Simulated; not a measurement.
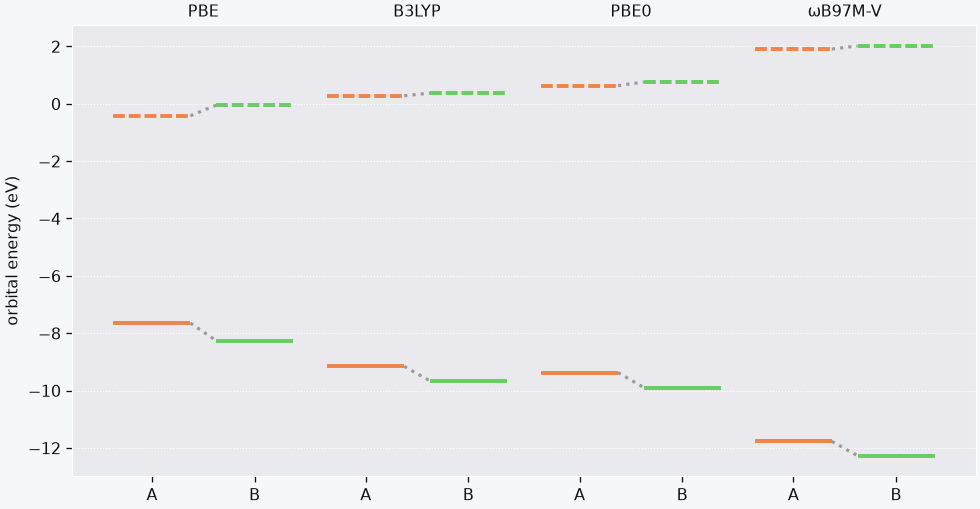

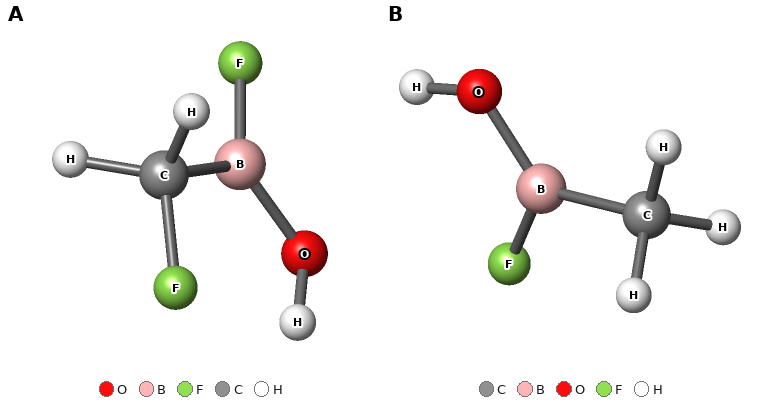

One change: A, CH₃BF₂O (SMILES OB(F)CF), becomes B, CH₄BFO (SMILES CB(O)F). F on C is replaced by H. HOMO (solid) and LUMO (dashed) computed in def2-TZVPP at PBE0-D4/def2-TZVP geometries, both minima by their frequencies, gas phase. Empty levels above zero depend strongly on the basis.

Q: What does the change do to HOMO and LUMO?

A: PBE: the HOMO falls by 0.61 eV, the LUMO rises by 0.37 eV, and the separation goes from 7.23 to 8.21 eV. B3LYP: the HOMO falls by 0.50 eV, the LUMO rises by 0.09 eV, and the separation goes from 9.44 to 10.04 eV. PBE0: the HOMO falls by 0.52 eV, the LUMO rises by 0.13 eV, and the separation goes from 10.01 to 10.65 eV. ωB97M-V: the HOMO falls by 0.50 eV, the LUMO rises by 0.10 eV, and the separation goes from 13.68 to 14.29 eV.

Q: Do the functionals agree on the effect?

A: They agree on the direction for both levels; the HOMO shift lies between −0.61 and −0.50 eV and the LUMO shift between 0.09 and 0.37 eV, while the separations themselves differ by up to 6.5 eV between functionals.

Note: one conformer of each flexible molecule.
